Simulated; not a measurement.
# Geometry relaxation, with input and output: SnH2OF

SnH2OF, multiplicity 2, computed with wB97X-V/def2-SVP, UKS, core potentials def2-SVP.

Figures and captions count atoms from 1; the log counts them from 0 in places.

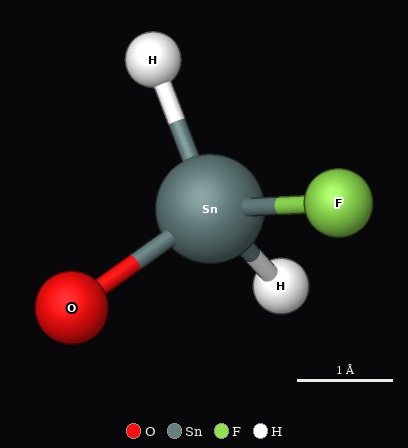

*The structure as given in the input (ball-and-stick view, seen at a tilt). Sticks mark near contacts.*

The input
```yaml
crystal:
  periodic: [false, false, false]
  atoms:
    - {symbol: O, position_ang: [-1.414400, -0.333000, -0.425000]}
    - {symbol: Sn, position_ang: [0.302300, 0.255900, 0.283700]}
    - {symbol: F, position_ang: [1.409100, -1.315100, 0.302100]}
    - {symbol: H, position_ang: [1.096100, 1.317100, -0.782100]}
    - {symbol: H, position_ang: [0.017500, 0.696700, 1.891900]}
basis:
  gaussian: {orbitals: def2-SVP}
magnetization: {spin_polarized: true, initial_magnetization: 1}
hamiltonian: {xc: {name: wB97X-V}}
relax: {}
```

Run on 1 thread of Intel Xeon (Sapphire Rapids), 32 GiB of memory available, shared host.

Run as:
```bash
dft run job.yaml --threads 1 --pin off --max-ram 3480MiB --events-out events.jsonl --progress --plain --runs-dir runs
```

Log
```
The last accepted step is kept in runs//last_step.txt (removed where the run ends without a failure and the disk answers)
Functional definition: wB97X-V
  name "wB97X-V"
  parameter omega = 0.3/bohr
  parameter cx = 0.167
  parameter cx1 = 0.603
  parameter cx2 = 1.194
  parameter css0 = 0.556
  parameter css1 = -0.257
  parameter cos0 = 1.219
  parameter cos1 = -1.850
  parameter b = 6.0
  parameter c = 0.01
  exchange = spin_sum(e_x_unif_sr(omega)*poly(b97_u_x, 1 - cx, cx1, cx2)) + cx*exact_x_sr(omega) + exact_x_lr(omega)
  correlation = spin_sum(e_c_pw_same_spin*poly(b97_u_same, css0, css1))
      + integral(e_c_pw_opposite_spin*poly(b97_u_opposite, cos0, cos1)) + vv10(b, c)
757 factors; integrals over basis functions are off by at most 2.8e-4 eV
202 factors; integrals over basis functions are off by at most 8.5e-7 eV
mean field evaluation 1: about -10608.8330 eV, gradient 4.5e1 eV
mean field evaluation 2: about -10583.6526 eV, gradient 8.9e1 eV
mean field evaluation 4: about -10619.2672 eV, gradient 8.7e0 eV
mean field evaluation 8: about -10619.8020 eV, gradient 2.5e-1 eV
mean field evaluation 16: about -10619.8045 eV, gradient 1.3e-2 eV
mean field evaluation 32: about -10619.8047 eV, gradient 6.2e-5 eV
mean field -10619.80474811 eV, -390.2706261307 hartree, gradient 7.9e-6 eV, S^2 0.753538; 4 other end points of the search recorded, 0 dependent functions left out
the calculation of the forces begins
reference -10619.80474638 eV, -390.2706260673 hartree; 21, 20 occupied and 43, 44 virtual orbitals, 757 factors
relax step   1: F+E_penalty+E_count = -10619.80474811 eV  Δ(F+E_penalty+E_count) = +0.000e0 eV  max|allowed force component| = 1.027e0 eV/Å  Δτ_max = 0.0000 Å  (100 SCF iters, accepted)
these checks for a lower state are left out or cut short: starts, cluster_reference, orbital_swaps, neighbouring_geometries, increment
757 factors; integrals over basis functions are off by at most 2.9e-4 eV
202 factors; integrals over basis functions are off by at most 9.1e-7 eV
mean field evaluation 64: about -10619.8411 eV, gradient 7.0e-6 eV
mean field -10619.84108746 eV, -390.2719615774 hartree, gradient 7.0e-6 eV, S^2 0.753792; 0 other end points of the search recorded, 0 dependent functions left out
the calculation of the forces begins
reference -10619.84108574 eV, -390.2719615141 hartree; 21, 20 occupied and 43, 44 virtual orbitals, 757 factors
relax step   2: F+E_penalty+E_count = -10619.84108746 eV  Δ(F+E_penalty+E_count) = -3.634e-2 eV  max|allowed force component| = 1.306e-1 eV/Å  Δτ_max = 0.0547 Å  (73 SCF iters, accepted)
these checks for a lower state are left out or cut short: starts, cluster_reference, orbital_swaps, neighbouring_geometries, increment
757 factors; integrals over basis functions are off by at most 2.9e-4 eV
202 factors; integrals over basis functions are off by at most 9.1e-7 eV
mean field -10619.84206232 eV, -390.2719974028 hartree, gradient 2.1e-7 eV, S^2 0.753815; 0 other end points of the search recorded, 0 dependent functions left out
the calculation of the forces begins
reference -10619.84206060 eV, -390.2719973395 hartree; 21, 20 occupied and 43, 44 virtual orbitals, 757 factors
relax step   3: F+E_penalty+E_count = -10619.84206232 eV  Δ(F+E_penalty+E_count) = -9.749e-4 eV  max|allowed force component| = 2.457e-2 eV/Å  Δτ_max = 0.0160 Å  (109 SCF iters, accepted)
these checks for a lower state are left out or cut short: starts, cluster_reference, orbital_swaps, neighbouring_geometries, increment
757 factors; integrals over basis functions are off by at most 2.9e-4 eV
202 factors; integrals over basis functions are off by at most 9.1e-7 eV
mean field -10619.84218027 eV, -390.2720017372 hartree, gradient 4.2e-6 eV, S^2 0.753807; 0 other end points of the search recorded, 0 dependent functions left out
the calculation of the forces begins
reference -10619.84217854 eV, -390.2720016739 hartree; 21, 20 occupied and 43, 44 virtual orbitals, 757 factors
relax step   4: F+E_penalty+E_count = -10619.84218027 eV  Δ(F+E_penalty+E_count) = -1.179e-4 eV  max|allowed force component| = 4.131e-3 eV/Å  Δτ_max = 0.0042 Å  (60 SCF iters, accepted)
757 factors; integrals over basis functions are off by at most 2.9e-4 eV
202 factors; integrals over basis functions are off by at most 9.1e-7 eV
mean field evaluation 96: about -10619.8165 eV, gradient 8.2e-1 eV
```

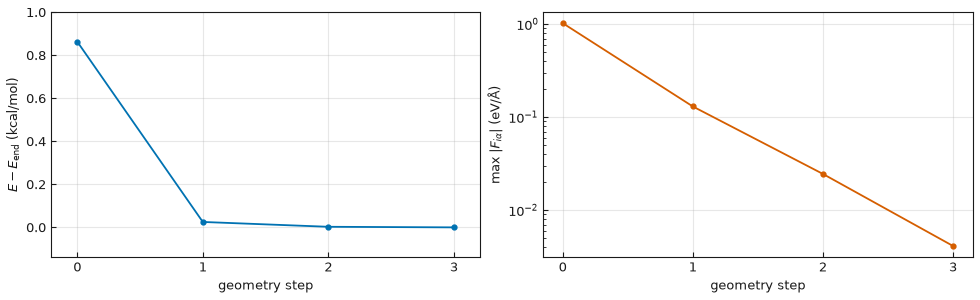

*Progress of the relaxation, step by step (the first geometry is step 0 here and step 1 in the log).*

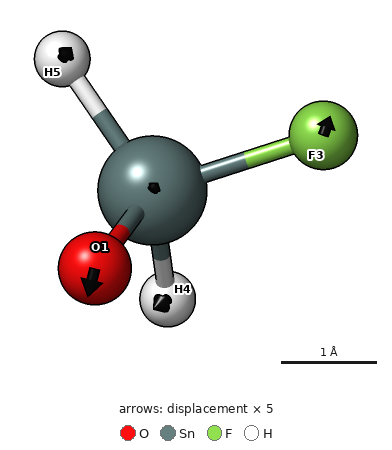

*The starting structure with the displacements as black arrows, magnified 5 times (ball-and-stick view, seen at a tilt). The two geometries are laid on each other by the best rigid fit.*

The energy falls by 0.86 kcal/mol in 3 geometry steps. Largest force component: 1 eV/Å at the start, 0.0041 eV/Å at the end. O1 moves most after the best rigid fit: 0.064 Å. Largest moves by element: O 0.064 Å, H 0.050 Å, F 0.044 Å, Sn 0.022 Å. Among the contacts that change: O1–Sn2 1.948 → 1.999 Å, Sn2–F3 1.922 → 1.933 Å, Sn2–H4 1.701 → 1.696 Å. Among the angles that change: O1–Sn2–H4 111.8° → 107.7°, F3–Sn2–H4 104.3° → 106.5°. (Atoms are counted from 1 in the order of the input.)

```
mean field -10619.84218027 eV, -390.2720017372 hartree, gradient 4.2e-6 eV, S^2 0.753807; 3 other end points of the search recorded, 0 dependent functions left out
the calculation of the forces begins
reference -10619.84217854 eV, -390.2720016739 hartree; 21, 20 occupied and 43, 44 virtual orbitals, 757 factors
Total energy: -10619.84217854 eV, -390.2720016739 hartree
Atom 0 at    -1.436051    -0.308829    -0.479557 Å, force     0.002321     0.000527     0.000298 eV/Å
Atom 1 at     0.319338     0.250236     0.297065 Å, force    -0.000682    -0.004131    -0.001900 eV/Å
Atom 2 at     1.429332    -1.331831     0.337825 Å, force    -0.002127     0.002417     0.000392 eV/Å
Atom 3 at     1.048770     1.321099    -0.796609 Å, force     0.000060     0.000884    -0.000846 eV/Å
Atom 4 at     0.049210     0.690925     1.911876 Å, force     0.000428     0.000303     0.002056 eV/Å
Dipole moment:     0.114508     0.618834     0.186070 e Å
```

Trajectory as extended XYZ (Å, eV, eV/Å), 4 frames, from step=1 to step=4
```
5
Properties=species:S:1:pos:R:3:forces:R:3 step=1 energy=-10619.80475
O    -1.4144   -0.3330   -0.4250   -1.0272  -0.2846  -0.4756
Sn    0.3023    0.2559    0.2837    0.9447   0.5419   0.3277
F     1.4091   -1.3151    0.3021    0.2006  -0.2784   0.0490
H     1.0961    1.3171   -0.7821   -0.1198  -0.0102   0.0180
H     0.0175    0.6967    1.8919    0.0017   0.0313   0.0809
5
Properties=species:S:1:pos:R:3:forces:R:3 step=2 energy=-10619.84109
O    -1.4348   -0.3114   -0.4709   -0.0555  -0.0248  -0.0436
Sn    0.3238    0.2450    0.2909    0.0232   0.0309   0.1306
F     1.4290   -1.3417    0.3345   -0.0168   0.0453  -0.0057
H     1.0495    1.3303   -0.7891    0.0223  -0.0142  -0.0321
H     0.0431    0.6995    1.9052    0.0268  -0.0372  -0.0492
5
Properties=species:S:1:pos:R:3:forces:R:3 step=3 energy=-10619.84206
O    -1.4377   -0.3096   -0.4802    0.0246   0.0130   0.0119
Sn    0.3176    0.2527    0.2975   -0.0017  -0.0241  -0.0213
F     1.4293   -1.3283    0.3381   -0.0038  -0.0014   0.0007
H     1.0516    1.3188   -0.7988   -0.0141   0.0027   0.0106
H     0.0499    0.6880    1.9140   -0.0050   0.0098  -0.0018
5
Properties=species:S:1:pos:R:3:forces:R:3 step=4 energy=-10619.84218
O    -1.4361   -0.3088   -0.4796    0.0023   0.0005   0.0003
Sn    0.3193    0.2502    0.2971   -0.0007  -0.0041  -0.0019
F     1.4293   -1.3318    0.3378   -0.0021   0.0024   0.0004
H     1.0488    1.3211   -0.7966    0.0001   0.0009  -0.0008
H     0.0492    0.6909    1.9119    0.0004   0.0003   0.0021
```

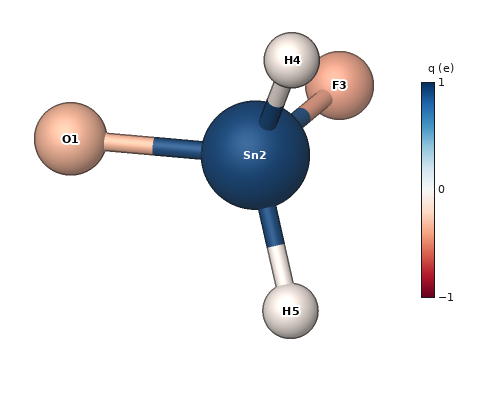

*Mulliken charges, as the colour of each atom (ball-and-stick view, seen at a tilt; atoms are numbered from 1 in the order of the input).*

By element: O −0.36, Sn +0.95, F −0.44 and H −0.08 e.

Results in brief

```csv
quantity,value
outcome,converged
total energy,−390.272002 hartree
basis functions,64
largest force,0.005 eV/Å
⟨S²⟩,0.754
SCF solution under orbital rotations,stable
dipole moment,3.15 D
wall time,75 s
peak memory,0.29 GiB
```
